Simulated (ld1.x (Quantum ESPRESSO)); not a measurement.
# Pseudopotential generation for Hf: ultrasoft, PBEsol

Task: generate the file, and judge it by its errors in other configurations, its logarithmic derivatives, its ghosts and its cutoff.

Program: ld1.x (Quantum ESPRESSO) 7.5. Reference atom: PBEsol, scalar-relativistic, spherical and spin-unpolarised. All values are calculated.

## 1. The atom and the settings

Typed settings, in words:

| Item | Value |
| --- | --- |
| element | hafnium (Hf, Z = 72) |
| type | ultrasoft |
| frozen core | [Kr] 4d10 4f14 |
| valence charge | 12 |
| reference configuration | 5s2 5p6 5d2 6s2 6p0 |
| partial waves | 5s (bound): rcut 1.60, rcutus 2.20 bohr; 6s (bound): rcut 1.60, rcutus 2.20 bohr; 5p (bound): rcut 2.00, rcutus 2.75 bohr; 6p (bound, empty): rcut 2.00, rcutus 2.75 bohr; 5d (bound): rcut 1.75, rcutus 2.40 bohr; 5d channel at 1.15 Ry: rcut 1.75, rcutus 2.40 bohr |
| local potential | all-electron potential smoothed inside 2.25 bohr (lloc = -1) |
| core correction | a·sin(br)/r model core inside 1.25 bohr |
| augmentation charge | built from norm-conserving waves at rcut, not smoothed further |

The nodes and maxima of the atom's own shells, from an earlier all-electron run, set the scale for the radii.

All-electron outer shells of the reference configuration (PBEsol, scalar-relativistic, ld1.x):

| shell | level (eV) | outermost node (bohr) | outermost maximum (bohr) |
| --- | --- | --- | --- |
| 4d | -206.51 | 0.23 | 0.47 |
| 5s | -67.04 | 0.55 | 1.01 |
| 5p | -35.59 | 0.60 | 1.16 |
| 4f | -16.86 | – | 0.45 |
| 6s | -5.13 | 1.37 | 2.89 |
| 5d | -2.71 | 0.67 | 1.69 |
| 6p | -1.37 | 1.66 | 4.05 |

## 2. Generation

Hf.in reads:

```
 &input
   title='Hf', zed=72., rel=1, dft='PBESOL', iswitch=3,
   config='[Xe] 4f14 5d2 6s2 6p0',
   nld=3, rlderiv=3.00, eminld=-7.0, emaxld=5.0, deld=0.02
 /
 &inputp
   pseudotype=3, tm=.true., lloc=-1, rcloc=2.25,
   nlcc=.true., rcore=1.25,
   file_pseudopw='Hf.UPF', file_wfcaegen='ae.wfc', file_wfcncgen='nc.wfc', file_beta='beta', file_chi='chi', file_wfcusgen='us.wfc'
 /
6
5S  1  0   2.00   0.00  1.60  2.20  0.0
6S  2  0   2.00   0.00  1.60  2.20  0.0
5P  2  1   6.00   0.00  2.00  2.75  0.0
6P  3  1   0.00   0.00  2.00  2.75  0.0
5D  3  2   2.00   0.00  1.75  2.40  0.0
5D  3  2   0.00   1.15  1.75  2.40  0.0
 &test
   configts(1)='5s2 5p6 5d2 6s2 6p0'
 /
```

Started as:

```sh
$ ld1.x < Hf.in > Hf.out
```

What the program wrote to Hf.out (without the banner and most projector matrices):

```text
     Program LD1 v.7.5
     --------------------------- All-electron run ----------------------------

     Hf
     scalar relativistic calculation

     atomic number is 72.00
     dft =PBESOL   lsd =0 sic =0 latt =0  beta=0.20 tr2=1.0E-14
     Exchange-correlation= PBESOL
                           (   1   4  10   8   0   0   0)
     mesh =1271 r(mesh) =  99.31870 a.u. xmin = -7.00 dx = 0.01250
     1 Ry =  13.60569312 eV, c = 137.03599908

     n l     nl                  e(Ry)          e(Ha)          e(eV)
     1 0     1S 1( 2.00)     -4796.7939     -2398.3969    -65263.7055
     2 0     2S 1( 2.00)      -820.3622      -410.1811    -11161.5962
     2 1     2P 1( 6.00)      -720.3752      -360.1876     -9801.2035
     3 0     3S 1( 2.00)      -186.9045       -93.4523     -2542.9654
     3 1     3P 1( 6.00)      -157.0399       -78.5200     -2136.6369
     4 0     4S 1( 2.00)       -37.6315       -18.8158      -512.0027
     4 1     4P 1( 6.00)       -27.8339       -13.9169      -378.6989
     3 2     3D 1(10.00)      -121.6905       -60.8453     -1655.6841
     5 0     5S 1( 2.00)        -4.9274        -2.4637       -67.0408
     5 1     5P 1( 6.00)        -2.6158        -1.3079       -35.5894
     4 2     4D 1(10.00)       -15.1783        -7.5891      -206.5111
     4 3     4F 1(14.00)        -1.2392        -0.6196       -16.8599
     5 2     5D 1( 2.00)        -0.1995        -0.0997        -2.7141
     6 0     6S 1( 2.00)        -0.3771        -0.1885        -5.1307
     6 1     6P 1( 0.00)        -0.1007        -0.0503        -1.3700

     final scf error:  6.9E-15 reached in  28 iterations

     Etot =  -30147.327533 Ry,  -15073.663767 Ha, -410175.286894 eV

     Ekin =   33034.001472 Ry,   16517.000736 Ha,  449450.486647 eV
     Encl =  -74387.071457 Ry,  -37193.535729 Ha,-1012087.666563 eV
     Eh   =   11811.775690 Ry,    5905.887845 Ha,  160707.395271 eV
     Exc  =    -606.033237 Ry,    -303.016619 Ha,   -8245.502249 eV

     normalization and overlap integrals

     s(1S/1S) =  1.000000  <r> =   0.0190  <r2> =    0.0005  r(max) =   0.0120
     s(2S/2S) =  1.000000  <r> =   0.0804  <r2> =    0.0076  r(max) =   0.0679
     s(2P/2P) =  1.000000  <r> =   0.0717  <r2> =    0.0063  r(max) =   0.0556
     s(3S/3S) =  1.000000  <r> =   0.2087  <r2> =    0.0498  r(max) =   0.1917
     s(3P/3P) =  1.000000  <r> =   0.2086  <r2> =    0.0504  r(max) =   0.1893
     s(4S/4S) =  1.000000  <r> =   0.4683  <r2> =    0.2477  r(max) =   0.4375
     s(4P/4P) =  1.000000  <r> =   0.4978  <r2> =    0.2820  r(max) =   0.4599
     s(3D/3D) =  1.000000  <r> =   0.1890  <r2> =    0.0419  r(max) =   0.1550
     s(5S/5S) =  1.000000  <r> =   1.1347  <r2> =    1.4492  r(max) =   1.0109
     s(5P/5P) =  1.000000  <r> =   1.3424  <r2> =    2.0513  r(max) =   1.1599
     s(4D/4D) =  1.000000  <r> =   0.5353  <r2> =    0.3325  r(max) =   0.4716
     s(4F/4F) =  1.000000  <r> =   0.6774  <r2> =    0.5955  r(max) =   0.4542
     s(5D/5D) =  1.000000  <r> =   2.5039  <r2> =    7.8670  r(max) =   1.6876
     s(6S/6S) =  1.000000  <r> =   3.4362  <r2> =   13.4643  r(max) =   2.8888
     s(6P/6P) =  1.000000  <r> =   5.0709  <r2> =   30.0624  r(max) =   4.0484

     ------------------------ End of All-electron run ------------------------

     --------------------- Generating US pseudopotential ---------------------

      Generating local potential from pseudized AE potential:
      Matching radius rcloc =   2.2500

      Local pseudo, rcloc= 2.278 Estimated cut-off energy=     4.79 Ry

      Computing core charge for nlcc:

       r > 1.25 : true rho core
       r < 1.25 : rho core = a sin(br)/r    a=   5.96  b=   2.13

      Integrated core pseudo-charge :   4.80

      Wfc   5S  rcut= 1.605  Using Troullier-Martins method
      Wfc-us  5S rcutus= 2.222  Estimated cut-off energy=    11.73 Ry

      Wfc   6S  rcut= 1.605  Using Troullier-Martins method
      Wfc-us  6S rcutus= 2.222  Estimated cut-off energy=    23.91 Ry

      Wfc   5P  rcut= 2.010  Using Troullier-Martins method
      Wfc-us  5P rcutus= 2.782  Estimated cut-off energy=    11.53 Ry

      Wfc   6P  rcut= 2.010  Using Troullier-Martins method
      Wfc-us  6P rcutus= 2.782  Estimated cut-off energy=     8.84 Ry

      Wfc   5D  rcut= 1.730  Using Troullier-Martins method
      Wfc-us  5D rcutus= 2.395  Estimated cut-off energy=    19.86 Ry

      Wfc   5D  rcut= 1.730  Using Troullier-Martins method
      Wfc-us  5D rcutus= 2.395  Estimated cut-off energy=    30.57 Ry

       Warning: n=1, l=0 expected 0 nodes, found 1
       Setting wfc to zero for this iteration
       (This warning will only be printed once per wavefunction)

     ------------------- End of pseudopotential generation -------------------

     [... the all-electron block is printed once more ...]


     Computing logarithmic derivative in   3.01803

       Warning: n=2, l=1 expected 0 nodes, found 1
       Setting wfc to zero for this iteration
       (This warning will only be printed once per wavefunction)

     Computing logarithmic derivative in   3.01803
     Computing the partial wave expansion
     R is outside the sphere for l=    0 j= 0.00
     R is outside the sphere for l=    0 j= 0.00
     R is outside the sphere for l=    1 j= 0.00
     R is outside the sphere for l=    1 j= 0.00
     R is outside the sphere for l=    2 j= 0.00
     R is outside the sphere for l=    2 j= 0.00

     ---------------------- Testing the pseudopotential ----------------------

     Hf
     scalar relativistic calculation

     atomic number is 72.00   valence charge is 12.00
     dft =PBESOL   lsd =0 sic =0 latt =0  beta=0.20 tr2=1.0E-14
     mesh =1271 r(mesh) =  99.31870 xmin = -7.00 dx = 0.01250

     n l     nl             e AE (Ry)        e PS (Ry)    De AE-PS (Ry)
     1 0     5S   1( 2.00)       -4.92741       -4.89439       -0.03302  !
     2 1     5P   1( 6.00)       -2.61577       -2.59708       -0.01869  !
     3 2     5D   1( 2.00)       -0.19948       -0.22982        0.03034  !
     2 0     6S   1( 2.00)       -0.37710       -0.32422       -0.05288  !
     3 1     6P   1( 0.00)       -0.10069       -0.09669       -0.00401

     eps = 8.4E-15  iter =109

     Etot =  -30147.327533 Ry,  -15073.663767 Ha, -410175.286894 eV
     Etotps =  -103.042168 Ry,     -51.521084 Ha,   -1401.960121 eV

     Ekin =      13.110465 Ry,       6.555233 Ha,     178.376968 eV
     Encl =    -175.120790 Ry,     -87.560395 Ha,   -2382.639730 eV
     Ehrt =      73.102822 Ry,      36.551411 Ha,     994.614562 eV
     Ecxc =     -19.862090 Ry,      -9.931045 Ha,    -270.237497 eV
     (Ecc =      -5.685006 Ry,      -2.842503 Ha,     -77.348441 eV)
     Epseu=       5.727424 Ry,       2.863712 Ha,      77.925577 eV

     ---------------------- End of pseudopotential test ----------------------
```

Wall time 3.2 s (1 thread of Neoverse-V1, shared host). (Generation and the later configuration tests together.)

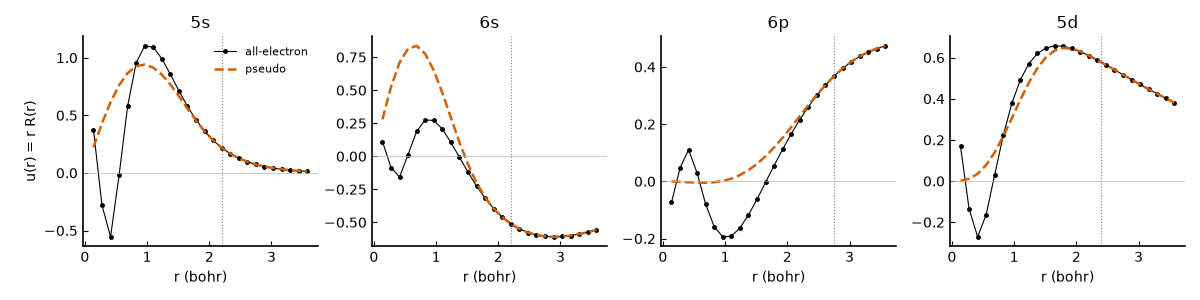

All-electron and pseudo partial waves (5s, 6s, 6p, 5d), with the matching radii dotted. The curves join 26 sampled radii, too few to resolve the innermost nodes.

(Continued in part 2 of 2.)
